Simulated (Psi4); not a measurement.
# One shape, several levels: doublet C3H5NO+

We compute a comparison of 4 runs (UHF/STO-3G, UB3LYP/6-31G*, UHSE06/cc-pVDZ, UTPSSh/cc-pVDZ) of doublet C3H5NO+. 

The results are computed with Psi4 1.11.

1 further run of the same task is left out (set aside as unsound or not needed).

**1. The molecule**

C3H5NO+: 10 atoms, total charge +1, spin state doublet. As SMILES of the parent species, `COCC#N`. Geometry: relaxed at PBE0-D4/def2-TZVP. This is one conformer, not always the lowest. That shape belongs to the parent species and isn't relaxed for this state.

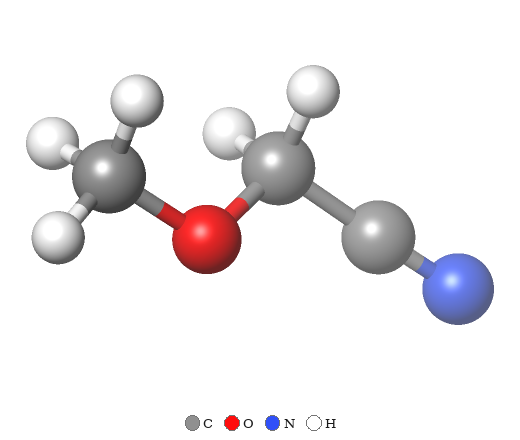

Viewed from a chosen angle; carbon grey, oxygen red, nitrogen blue, hydrogen white.

**2. A single-point energy at UHF/STO-3G (run 1)**

c3h5no.xyz reads:

```xyz
10
C3H5NO
C      0.002500    -0.162100    -1.509400
O      0.669600    -0.111300    -0.272700
C     -0.217300     0.116000     0.780100
C      0.518300     0.160200     2.039200
N      1.066300     0.200800     3.047400
H     -0.510800     0.783800    -1.727000
H      0.758500    -0.341100    -2.272200
H     -0.733400    -0.976600    -1.534700
H     -0.975100    -0.679200     0.851800
H     -0.753400     1.070000     0.660800
```

run.py reads:

```python
import psi4

psi4.set_memory(1600000000)
psi4.set_num_threads(1)
psi4.core.set_output_file('psi4.out', False)

with open('c3h5no.xyz') as f:
    atoms = ''.join(f.readlines()[2:])
mol = psi4.geometry('1 2\n' + atoms + 'symmetry c1')

options = {'reference': 'uhf', 'puream': True, 'e_convergence': 1e-09, 'd_convergence': 1e-08, 'scf_type': 'pk', 'maxiter': 200}
psi4.set_options(options)

E, wfn = psi4.energy('scf/STO-3G', return_wfn=True)
print('E =', round(E, 9))
```

Run with:

```sh
$ python run.py
```

psi4.out:

```text
[...]
  Running in c1 symmetry.
[...]
  Nuclear repulsion =  157.940046966713766
[...]
  Multiplicity = 2
[...]
  Nalpha       = 19
  Nbeta        = 18
[...]
    Number of basis functions: 30
[...]
   @UHF iter   1:  -242.15418596695895   -2.95806e+00   1.97407e-02 ADIIS/DIIS
[...]
   @UHF iter  23:  -242.40376573260446   -3.44812e-10   9.47797e-09 DIIS
[...]
   @S^2 Observed:                7.959757446E-01
[...]
    Orbital Energies [Eh]
    ---------------------
    Alpha Occupied:
       1A    -20.922529     2A    -15.594242     3A    -11.462633
       4A    -11.418666     5A    -11.285278     6A     -1.851463
       7A     -1.377574     8A     -1.291686     9A     -1.184392
      10A     -1.085791    11A     -1.016945    12A     -0.982136
      13A     -0.860013    14A     -0.852984    15A     -0.803536
      16A     -0.802657    17A     -0.661808    18A     -0.627824
      19A     -0.615594
    Alpha Virtual:
      20A      0.090926    21A      0.150913    22A      0.220367
      23A      0.294329    24A      0.320550    25A      0.384946
[...]
  @UHF Final Energy:  -242.40376573260446
   => Energetics <=
    Nuclear Repulsion Energy =            157.9400469667137656
    One-Electron Energy =                -632.5465251593941503
    Two-Electron Energy =                 232.2027124600759009
    Total Energy =                       -242.4037657326044553
  UHF NO Occupations:
  HONO-2 :   17  A 1.9921080
  HONO-1 :   18  A 1.9898009
[...]
 Multipole Moments:
 ------------------------------------------------------------------------------------
     Multipole            Electronic (a.u.)      Nuclear  (a.u.)        Total (a.u.)
 ------------------------------------------------------------------------------------
 L = 1.  Multiply by 2.5417464519 to convert [e a0] to [Debye]
 Dipole X            :          2.4716320           -3.8613703           -1.3897382
 Dipole Y            :          0.1636658           -0.2842285           -0.1205627
 Dipole Z            :          4.3629676           -7.0790636           -2.7160961
 Magnitude           :                                                    3.0533728
[...]
```

On the terminal:

```text
E = -242.403765733
```

It took 2.1 s on 1 thread of Intel Xeon Platinum 8259CL at 2.50GHz (Skylake/Cascade Lake), shared host; peak memory 0.18 GiB.

**3. A single-point energy at UB3LYP/6-31G(d) (Cartesian functions) (run 2)**

calc.dat reads:

```
memory 1600 MB

molecule m {
  1 2
  C      0.002500    -0.162100    -1.509400
  O      0.669600    -0.111300    -0.272700
  C     -0.217300     0.116000     0.780100
  C      0.518300     0.160200     2.039200
  N      1.066300     0.200800     3.047400
  H     -0.510800     0.783800    -1.727000
  H      0.758500    -0.341100    -2.272200
  H     -0.733400    -0.976600    -1.534700
  H     -0.975100    -0.679200     0.851800
  H     -0.753400     1.070000     0.660800
  symmetry c1
  no_reorient
  no_com
}

set {
  reference            uks
  puream               false
  e_convergence        1e-09
  d_convergence        1e-08
  scf_type             pk
  dft_radial_points    99
  dft_spherical_points 590
  maxiter              200
}

energy_value, wavefunction = energy('b3lyp/6-31G*', return_wfn=True)
oeprop(wavefunction, 'MAYER_INDICES', 'QUADRUPOLE', 'MULLIKEN_CHARGES')
print_variables()
```

Run with:

```sh
$ psi4 -i calc.dat -o calc.out -n 1
```

calc.out:

```text
[...]
  Running in c1 symmetry.
[...]
  Nuclear repulsion =  157.940046966713766
[...]
  Multiplicity = 2
[...]
  Nalpha       = 19
  Nbeta        = 18
[...]
    Number of basis functions: 85
[...]
   @UKS iter   1:  -246.66163774870208   -1.13417e-01   7.66253e-03 DIIS/ADIIS
[...]
   @UKS iter  19:  -246.87328786674556   -8.52651e-14   1.87661e-09 DIIS
[...]
   @S^2 Observed:                7.540981608E-01
[...]
    Orbital Energies [Eh]
    ---------------------
    Alpha Occupied:
       1A    -19.550868     2A    -14.568219     3A    -10.548727
       4A    -10.491571     5A    -10.451287     6A     -1.406186
       7A     -1.137346     8A     -1.044187     9A     -0.943861
      10A     -0.815419    11A     -0.809766    12A     -0.797292
      13A     -0.696229    14A     -0.693693    15A     -0.631712
      16A     -0.615455    17A     -0.569875    18A     -0.559982
      19A     -0.555782
    Alpha Virtual:
      20A     -0.222107    21A     -0.183075    22A     -0.133568
      23A     -0.097114    24A     -0.087292    25A     -0.072705
[...]
  @UKS Final Energy:  -246.87328786674556
   => Energetics <=
    Nuclear Repulsion Energy =            157.9400469667137656
    One-Electron Energy =                -637.3643385131222203
    Two-Electron Energy =                 259.4027006002838789
    DFT Exchange-Correlation Energy =     -26.8516969206210021
    Empirical Dispersion Energy =           0.0000000000000000
    VV10 Nonlocal Energy =                  0.0000000000000000
    Total Energy =                       -246.8732878667455566
[...]
 Multipole Moments:
 ------------------------------------------------------------------------------------
     Multipole            Electronic (a.u.)      Nuclear  (a.u.)        Total (a.u.)
 ------------------------------------------------------------------------------------
 L = 1.  Multiply by 2.5417464519 to convert [e a0] to [Debye]
 Dipole X            :        -24.3585063           23.4849494           -0.8735570
 Dipole Y            :         -1.9817732            1.9968736            0.0151004
 Dipole Z            :        -44.3715463           43.4415911           -0.9299553
 Magnitude           :                                                    1.2759885
 L = 2.  Multiply by 1.3450342976 to convert [e a0^2] to [Debye ang]
 Quadrupole XX       :        -77.9651085           58.3283149          -19.6367936
 Quadrupole XY       :         -4.1986356            4.1438496           -0.0547860
[...]
  Mulliken Charges: (a.u.)
   Center  Symbol    Alpha    Beta     Spin     Total
       1     C     3.14831  3.15543 -0.00712 -0.30374
       2     O     4.37576  3.77822  0.59754 -0.15398
       3     C     3.06783  3.08120 -0.01337 -0.14903
       4     C     2.78226  2.76932  0.01294  0.44842
       5     N     3.72588  3.60050  0.12538 -0.32638
       6     H     0.39302  0.33226  0.06075  0.27472
       7     H     0.35659  0.35785 -0.00126  0.28556
       8     H     0.39301  0.33225  0.06076  0.27474
       9     H     0.37867  0.29649  0.08218  0.32483
      10     H     0.37868  0.29647  0.08220  0.32485
[...]
```

It took 59 s on 1 thread of Intel Xeon Platinum 8259CL at 2.50GHz (Skylake/Cascade Lake), shared host; peak memory 0.91 GiB.

**4. A single-point energy at UHSE06/cc-pVDZ (run 3)**

job.json reads:

```json
{
  "schema_name": "qcschema_input",
  "schema_version": 1,
  "molecule": {
    "schema_name": "qcschema_molecule",
    "schema_version": 2,
    "symbols": ["C", "O", "C", "C", "N", "H", "H", "H", "H", "H"],
    "geometry": [0.00472432, -0.3063246, -2.85235261, 1.26536061, -0.21032652, -0.51532831, -0.41063749, 0.21920823, 1.47417535, 0.97944505, 0.30273413, 3.85352951, 2.01501497, 0.37945701, 5.75875139, -0.9652721, 1.48116734, -3.26355702, 1.43335727, -0.64458558, -4.2938357, -1.38592514, -1.84550653, -2.90016268, -1.84267194, -1.28350198, 1.60966871, -1.42371966, 2.02200695, 1.24873102],
    "molecular_charge": 1,
    "molecular_multiplicity": 2,
    "fix_symmetry": "c1"
  },
  "driver": "energy",
  "model": {
    "method": "hse06",
    "basis": "cc-pVDZ"
  },
  "keywords": {
    "reference": "uks",
    "puream": true,
    "e_convergence": 1e-09,
    "d_convergence": 1e-08,
    "scf_type": "pk",
    "dft_radial_points": 99,
    "dft_spherical_points": 590,
    "maxiter": 200,
    "scf_properties": ["MULLIKEN_CHARGES", "LOWDIN_CHARGES", "DIPOLE"]
  }
}
```

Run with:

```sh
$ psi4 --qcschema job.json -n 1 --memory 1600MB
```

stdout:

```text
[...]
  Running in c1 symmetry.
[...]
  Nuclear repulsion =  157.940047113627145
[...]
  Multiplicity = 2
[...]
  Nalpha       = 19
  Nbeta        = 18
[...]
    Number of basis functions: 95
[...]
   @UKS iter   1:  -246.43337810139394   -9.24243e-02   6.35201e-03 DIIS/ADIIS
[...]
   @UKS iter  18:  -246.62096338110112    5.57066e-12   6.67812e-09 DIIS
[...]
   @S^2 Observed:                7.548085958E-01
[...]
    Orbital Energies [Eh]
    ---------------------
    Alpha Occupied:
       1A    -19.613482     2A    -14.603955     3A    -10.577720
       4A    -10.525697     5A    -10.471765     6A     -1.427898
       7A     -1.140373     8A     -1.051055     9A     -0.948967
      10A     -0.817571    11A     -0.815293    12A     -0.797733
      13A     -0.692497    14A     -0.692257    15A     -0.629664
      16A     -0.616640    17A     -0.562927    18A     -0.552003
      19A     -0.546474
    Alpha Virtual:
      20A     -0.227744    21A     -0.185652    22A     -0.157723
      23A     -0.114345    24A     -0.106367    25A     -0.095941
[...]
  @UKS Final Energy:  -246.62096338110112
   => Energetics <=
    Nuclear Repulsion Energy =            157.9400471136271449
    One-Electron Energy =                -637.3389006592803980
    Two-Electron Energy =                 258.3636513478655274
    DFT Exchange-Correlation Energy =     -25.5857611833133873
    Empirical Dispersion Energy =           0.0000000000000000
    VV10 Nonlocal Energy =                  0.0000000000000000
    Total Energy =                       -246.6209633811011201
[...]
 Multipole Moments:
 ------------------------------------------------------------------------------------
     Multipole            Electronic (a.u.)      Nuclear  (a.u.)        Total (a.u.)
 ------------------------------------------------------------------------------------
 L = 1.  Multiply by 2.5417464519 to convert [e a0] to [Debye]
 Dipole X            :          2.2614207           -3.8613703           -1.5999495
 Dipole Y            :          0.2232415           -0.2842285           -0.0609870
 Dipole Z            :          4.6647180           -7.0790636           -2.4143457
 Magnitude           :                                                    2.8970024
[...]
  Mulliken Charges: (a.u.)
   Center  Symbol    Alpha    Beta     Spin     Total
       1     C     2.98357  2.99750 -0.01393  0.01893
       2     O     4.32272  3.69290  0.62982 -0.01562
       3     C     2.91951  2.94048 -0.02098  0.14001
       4     C     3.01684  3.01333  0.00351 -0.03018
       5     N     3.54477  3.44286  0.10190  0.01237
       6     H     0.45364  0.38765  0.06598  0.15871
       7     H     0.42270  0.42399 -0.00129  0.15331
       8     H     0.45364  0.38764  0.06599  0.15872
       9     H     0.44131  0.35683  0.08447  0.20186
      10     H     0.44131  0.35681  0.08450  0.20188
[...]
```

The result, in JSON:

```text
{
 "driver": "energy",
 "model": {
  "method": "hse06",
  "basis": "cc-pVDZ"
 },
 "success": true,
 "return_result": -246.62096338110112,
 "properties": {
  "calcinfo_nbasis": 95,
  "calcinfo_nmo": 95,
  "calcinfo_nalpha": 19,
  "calcinfo_nbeta": 18,
  "calcinfo_natom": 10,
  "nuclear_repulsion_energy": 157.94004711362714,
  "return_energy": -246.62096338110112,
  "scf_one_electron_energy": -637.3389006592804,
  "scf_two_electron_energy": 258.3636513478655,
  "scf_xc_energy": -25.585761183313387,
  "scf_dipole_moment": [-1.5999495390576253, -0.060986988596157254, -2.4143456539062607],
  "scf_total_energy": -246.62096338110112,
  "scf_iterations": 18
 }
}
```

It took 2.3 min on 1 thread of Intel Xeon Platinum 8259CL at 2.50GHz (Skylake/Cascade Lake), shared host; peak memory 0.95 GiB.

**5. Energy and gradient at UTPSSh/cc-pVDZ (run 4)**

c3h5no.xyz is that of step 2.

job.py reads:

```python
import psi4

psi4.set_memory(1600000000)
psi4.set_num_threads(1)
psi4.core.set_output_file('run.log', False)

with open('c3h5no.xyz') as f:
    atoms = ''.join(f.readlines()[2:])
mol = psi4.geometry('1 2\n' + atoms + 'symmetry c1')

psi4.set_options({
    'reference': 'uks',
    'puream': True,
    'e_convergence': 1e-09,
    'd_convergence': 1e-08,
    'scf_type': 'pk',
    'dft_radial_points': 99,
    'dft_spherical_points': 590,
    'maxiter': 200,
})

result, w = psi4.gradient('tpssh/cc-pVDZ', return_wfn=True)
print('gradient / Eh bohr^-1')
print(result.np.round(6))
print(f'energy = {w.energy():.10f} Eh')
```

Run with:

```sh
$ python job.py
```

run.log:

```text
[...]
  Running in c1 symmetry.
[...]
  Nuclear repulsion =  157.940046966713766
[...]
  Multiplicity = 2
[...]
  Nalpha       = 19
  Nbeta        = 18
[...]
    Number of basis functions: 95
[...]
   @UKS iter   1:  -246.69944600714555   -9.18345e-02   6.65946e-03 DIIS/ADIIS
[...]
   @UKS iter  18:  -246.90703746616279   -1.02318e-12   5.55118e-09 DIIS
[...]
   @S^2 Observed:                7.540778355E-01
[...]
    Orbital Energies [Eh]
    ---------------------
    Alpha Occupied:
       1A    -19.455705     2A    -14.492564     3A    -10.482124
       4A    -10.427427     5A    -10.381137     6A     -1.376752
       7A     -1.114918     8A     -1.019325     9A     -0.920786
      10A     -0.789618    11A     -0.782813    12A     -0.773349
      13A     -0.674507    14A     -0.669269    15A     -0.607635
      16A     -0.591191    17A     -0.550239    18A     -0.544418
      19A     -0.540848
    Alpha Virtual:
      20A     -0.232396    21A     -0.196765    22A     -0.153040
      23A     -0.109884    24A     -0.105465    25A     -0.093012
[...]
  @UKS Final Energy:  -246.90703746616279
   => Energetics <=
    Nuclear Repulsion Energy =            157.9400469667137656
    One-Electron Energy =                -637.4425350880850374
    Two-Electron Energy =                 262.6850580536039388
    DFT Exchange-Correlation Energy =     -30.0896073983955219
    Empirical Dispersion Energy =           0.0000000000000000
    VV10 Nonlocal Energy =                  0.0000000000000000
    Total Energy =                       -246.9070374661628193
[...]
 Multipole Moments:
 ------------------------------------------------------------------------------------
     Multipole            Electronic (a.u.)      Nuclear  (a.u.)        Total (a.u.)
 ------------------------------------------------------------------------------------
 L = 1.  Multiply by 2.5417464519 to convert [e a0] to [Debye]
 Dipole X            :          2.3086308           -3.8613703           -1.5527395
 Dipole Y            :          0.2397207           -0.2842285           -0.0445078
 Dipole Z            :          4.8703711           -7.0790636           -2.2086925
 Magnitude           :                                                    2.7002414
[...]
  -Total Gradient:
     Atom            X                  Y                   Z
    ------   -----------------  -----------------  -----------------
       1       -0.012332201755     0.004678845450     0.028457446665
       2        0.014420656721    -0.001508007078     0.002844786891
       3       -0.023657970393    -0.000733066916    -0.034207094083
       4        0.029632974362     0.001531125459     0.048503861021
       5       -0.026365167634    -0.002033089336    -0.049254187122
       6        0.004734659012    -0.006496442125    -0.003515331542
       7       -0.005121587485     0.000839349058     0.001807722634
       8        0.006084369981     0.004223177460    -0.004697356889
       9        0.007074534092     0.005848337698     0.004359573585
      10        0.005526869806    -0.006351607827     0.005684484084
[...]
```

The script printed:

```text
gradient / Eh bohr^-1
[[-0.012332  0.004679  0.028457]
 [ 0.014421 -0.001508  0.002845]
 [-0.023658 -0.000733 -0.034207]
 [ 0.029633  0.001531  0.048504]
 [-0.026365 -0.002033 -0.049254]
 [ 0.004735 -0.006496 -0.003515]
 [-0.005122  0.000839  0.001808]
 [ 0.006084  0.004223 -0.004697]
 [ 0.007075  0.005848  0.00436 ]
 [ 0.005527 -0.006352  0.005684]]
energy = -246.9070374662 Eh
```

It took 3.5 min on 1 thread of Intel Xeon Platinum 8259CL at 2.50GHz (Skylake/Cascade Lake), shared host; peak memory 0.9 GiB.

**6. Overview of the runs**

| run | level | Cartesian functions | integration grid | energy (Eh) | HOMO energy (eV) | LUMO energy (eV) | ⟨S²⟩ | wall time |
| --- | --- | --- | --- | --- | --- | --- | --- | --- |
| 1 | UHF/STO-3G | no | – | -242.403766 | -16.75 | -4.44 | 0.796 | 2.1 s |
| 2 | UB3LYP/6-31G* (Cartesian functions) | yes | 99 radial × 590 angular | -246.873288 | -14.75 | -13.05 | 0.754 | 59 s |
| 3 | UHSE06/cc-pVDZ | no | 99 radial × 590 angular | -246.620963 | -14.55 | -13.19 | 0.755 | 2.3 min |
| 4 | UTPSSh/cc-pVDZ | no | 99 radial × 590 angular | -246.907037 | -14.39 | -13.19 | 0.754 | 3.5 min |

**7. Summary of results**

| quantity | value |
| --- | --- |
| run 4: total energy | -246.90704 Eh |
| run 4: HOMO energy (highest over α and β) | -14.39 eV |
| run 4: LUMO energy (lowest over α and β) | -13.19 eV |
| run 4: ⟨S²⟩ | 0.754 |
| run 4: largest force on an atom | 2.924 eV/Å |

Totals of different functionals can't be ranked against each other. In run 1 the basis is minimal, so the values are rough. All runs together took 6.7 min, the longest 3.5 min.
